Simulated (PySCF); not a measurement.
# Run report: C4H14OS2Si2, NMR shielding calculation

The run: NMR shielding calculation of C4H14OS2Si2. Method and program: GIAO PBE0/6-31G* NMR shielding, non-relativistic, gas phase (PySCF 2.14.0).

The geometry comes from this level: GFN2-xTB. Figures and captions count atoms from 1; the log counts them from 0 in places.

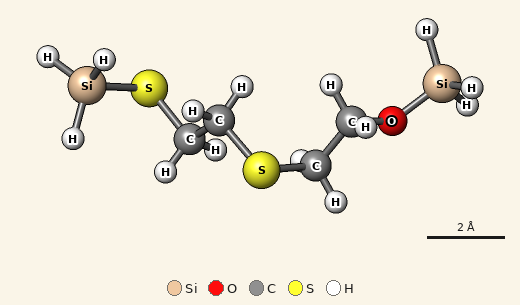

**Figure 1.** The structure (ball-and-stick view, seen on its broad side).

Input:
```
{"job": {"xc": "PBE0", "basis": "6-31G*", "kind": "nmr", "pop": true}, "charge": 0, "multiplicity": 1}
Si    -4.319237     1.396750    -1.136704
O     -3.217649     0.322180    -0.623594
C     -1.944749     0.059225    -1.122157
C     -1.330959    -1.076993    -0.316775
S      0.330165    -1.510903    -0.911241
C      1.343094    -0.221079    -0.107727
C      1.628897    -0.559721     1.337891
S      2.584610     0.765863     2.156701
Si     4.549138     0.460248     1.349972
H     -3.800927     2.765432    -1.047975
H     -4.685862     1.144815    -2.533173
H     -5.370966     1.101435    -0.180776
H     -1.322809     0.961062    -1.047802
H     -1.997216    -0.226206    -2.180172
H     -1.273552    -0.814508     0.738729
H     -1.934430    -1.977162    -0.425957
H      2.265212    -0.179837    -0.686883
H      0.823386     0.732200    -0.194460
H      2.180679    -1.495490     1.419576
H      0.707054    -0.640039     1.913326
H      5.395005     1.229908     2.241380
H      4.793557    -0.976211     1.392427
H      4.592808     0.950227    -0.024525
```

The first line tells a small driver script what to run in PySCF; the rest is the geometry in Å.

Run on 1 CPU thread, shared host.

Run as:
```bash
OMP_NUM_THREADS=1 python <driver script> task.json out
```

Output:
```
coarse grid: 20608 points
cycle   1  E = -1610.6069571381  dE =  7.698e-01  |g| = 6.533e-01  |ddm| = 4.320e+00
cycle   2  E = -1610.4951270903  dE =  1.118e-01  |g| = 1.008e+00  |ddm| = 1.571e+00
cycle   3  E = -1610.6960698924  dE = -2.009e-01  |g| = 8.313e-02  |ddm| = 1.019e+00
cycle   4  E = -1610.6975853866  dE = -1.515e-03  |g| = 2.761e-02  |ddm| = 1.468e-01
cycle   5  E = -1610.6978236753  dE = -2.383e-04  |g| = 6.265e-03  |ddm| = 4.889e-02
cycle   6  E = -1610.6978352733  dE = -1.160e-05  |g| = 1.626e-03  |ddm| = 1.116e-02
cycle   7  E = -1610.6978360230  dE = -7.497e-07  |g| = 4.406e-04  |ddm| = 2.708e-03
final grid: 178592 points
cycle   8  E = -1610.5850905860  dE = -2.643e-05  |g| = 1.143e-02  |ddm| = 3.002e-02
cycle   9  E = -1610.5850657165  dE =  2.487e-05  |g| = 1.542e-02  |ddm| = 2.453e-02
cycle  10  E = -1610.5851225907  dE = -5.687e-05  |g| = 1.008e-03  |ddm| = 1.461e-02
cycle  11  E = -1610.5851228370  dE = -2.464e-07  |g| = 2.621e-04  |ddm| = 1.417e-03
cycle  12  E = -1610.5851228523  dE = -1.522e-08  |g| = 7.206e-05  |ddm| = 3.470e-04
cycle  13  E = -1610.5851228535  dE = -1.183e-09  |g| = 2.416e-05  |ddm| = 1.083e-04
cycle  14  E = -1610.5851228536  dE = -1.487e-10  |g| = 5.403e-06  |ddm| = 3.324e-05
```

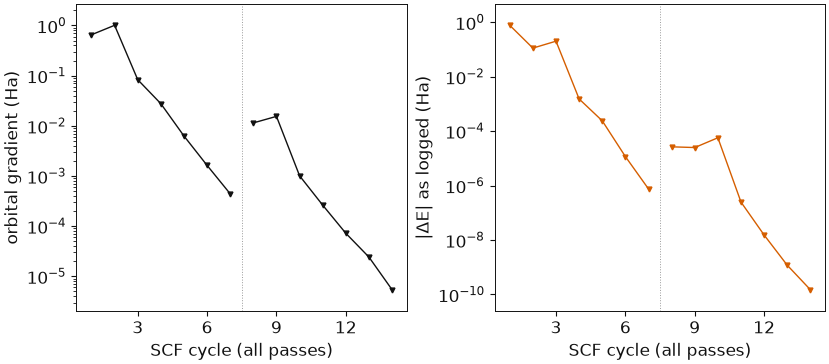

**Figure 2.** Convergence of the self-consistent field: orbital gradient and size of the energy change against the SCF cycle. The dotted line marks the change from a coarse to the final integration grid. The first 7 cycles use a coarse grid, the final grid takes over at cycle 8, and the field converges after 14 cycles in all.

```
converged SCF energy = -1610.5851228536

GIAO shielding tensors (ppm)
atom      isotropic    diamagn.    paramagn.     s11        s22        s33       span
  0 Si     424.862     882.591    -457.729    386.249    387.431    500.905    114.656
  1 O      317.933     390.026     -72.092    289.990    325.838    337.972     47.982
  2 C      132.564     247.829    -115.265     99.696    117.560    180.437     80.741
  3 C      162.816     251.197     -88.381    144.302    159.591    184.556     40.254
  4 S      565.057    1057.361    -492.305    472.789    489.382    732.999    260.210
  5 C      161.170     253.386     -92.217    142.518    155.633    185.358     42.840
  6 C      163.774     251.274     -87.500    137.528    166.205    187.590     50.062
  7 S      705.586    1057.527    -351.941    556.567    632.611    927.581    371.014
  8 Si     437.317     882.032    -444.715    396.686    431.800    483.466     86.781
  9 H       27.152      29.858      -2.705     23.535     25.874     32.048      8.513
 10 H       27.161      28.653      -1.492     23.693     25.396     32.394      8.700
 11 H       27.231      29.036      -1.805     23.261     25.417     33.015      9.754
 12 H       28.552      33.240      -4.688     22.914     29.328     33.413     10.499
 13 H       28.573      31.987      -3.414     23.220     30.928     31.570      8.349
 14 H       29.711      33.027      -3.316     23.942     31.837     33.353      9.411
 15 H       29.885      31.455      -1.570     24.048     29.314     36.293     12.245
 16 H       30.067      35.309      -5.241     22.698     31.422     36.081     13.383
 17 H       29.729      34.129      -4.400     22.911     33.049     33.227     10.316
 18 H       29.847      33.393      -3.546     23.610     31.546     34.385     10.775
 19 H       29.537      31.989      -2.452     22.458     30.587     35.567     13.109
 20 H       27.797      28.359      -0.563     24.133     25.264     33.993      9.861
 21 H       27.794      29.779      -1.986     24.397     25.987     32.996      8.599
 22 H       27.608      30.608      -3.000     23.315     26.648     32.861      9.546
```

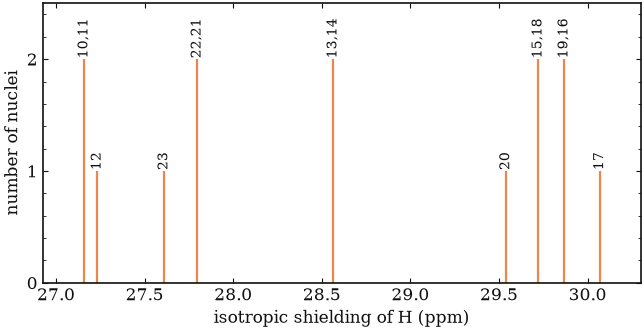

**Figure 3.** Isotropic shieldings of the hydrogen nuclei in this fixed geometry, labelled by atom number; shielding grows to the right, so chemical shift grows to the left. The least shielded is H10 (27.2 ppm), the most shielded H17 (30.1 ppm).

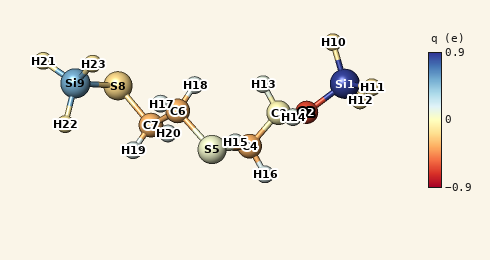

**Figure 4.** IAO charges, as the colour of each atom (ball-and-stick view, seen on its broad side; atoms are numbered from 1 in the order of the input). By element: Si +0.52 to +0.86, O −0.64, C −0.34 to −0.04, S −0.19 to +0.06 and H −0.15 to +0.17 e.

Summary:

- outcome: converged
- total energy: −1610.585123 hartree
- HOMO: −6.49 eV
- LUMO: 0.17 eV
- dipole moment: 1.02 D
- isotropic shielding, Si: 424.9 to 437.3 ppm
- isotropic shielding, O: 317.9 ppm
- isotropic shielding, C: 132.6 to 163.8 ppm
- isotropic shielding, S: 565.1 to 705.6 ppm
- isotropic shielding, H: 27.2 to 30.1 ppm
- wall time: 37 s
- peak memory: 0.91 GiB

Hardware used: one thread of Arm Neoverse V1. The machine was shared with other jobs.
